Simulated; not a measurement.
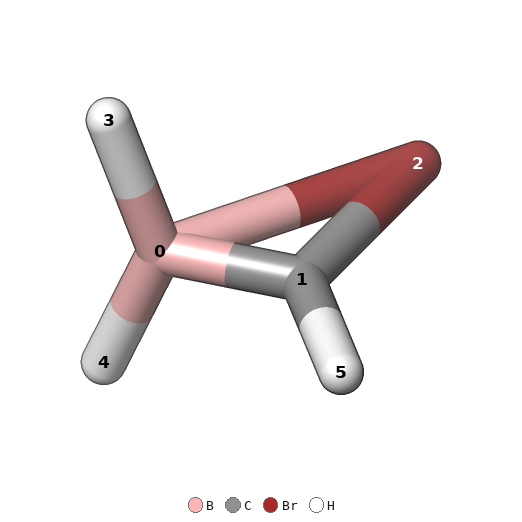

Starting geometry of the run. Atoms are numbered from 0, in the order of the input.

The calculation was set up as follows.

```yaml
crystal:
  periodic: [false, false, false]
  atoms:
    - {symbol: B, position_ang: [0.182250, -0.100705, -0.545575]}
    - {symbol: C, position_ang: [-0.208064, -0.091781, 0.474541]}
    - {symbol: Br, position_ang: [0.019235, 1.444246, 0.988728]}
    - {symbol: H, position_ang: [-0.695488, 0.169803, -1.325460]}
    - {symbol: H, position_ang: [1.350136, -0.396464, -0.538052]}
    - {symbol: H, position_ang: [-0.648070, -1.025100, 0.945819]}
basis:
  gaussian: {orbitals: def2-SVP}
total_charge: 1
hamiltonian: {xc: pbe, dispersion: d4}
relax: {f_tol: 0.03, max_steps: 250}
```

Command:

```sh
dft run in.yaml --threads 2 --pin off --events-out ev --progress --plain --max-ram 4352MiB
```

Output (its end):

```
mean field -71775.09127687 eV, -2637.6859535208 hartree, gradient 1.5e-5 eV, S^2 0.000000; 1 other end points of the search recorded, 0 dependent functions left out
the calculation of the forces begins
reference -71775.09130521 eV, -2637.6859545622 hartree; 24, 24 occupied and 51, 51 virtual orbitals, 831 factors
Total energy: -71775.17381258 eV, -2637.6889866522 hartree
Atom 0 at     0.248237    -0.165789    -0.765003 Å, force    -0.008568    -0.013023     0.012848 eV/Å
Atom 1 at    -0.260341    -0.020943     0.661739 Å, force     0.016116     0.016751    -0.022494 eV/Å
Atom 2 at    -0.174574     1.531208     1.555762 Å, force    -0.002145     0.002475     0.004726 eV/Å
Atom 3 at    -0.505618     0.025387    -1.705477 Å, force    -0.006459     0.005306    -0.002913 eV/Å
Atom 4 at     1.403413    -0.500752    -0.971969 Å, force     0.006718     0.000812     0.003456 eV/Å
Atom 5 at    -0.711118    -0.869112     1.224949 Å, force    -0.005663    -0.012321     0.004377 eV/Å
Dipole moment:     0.018079    -0.657891    -0.520215 e Å
```

Cost: the calculation behind this (6 atoms in its input) needed 13 s of wall time on 2 threads of Arm Neoverse V1. The host was shared, so the time is rough. The program was a development build.
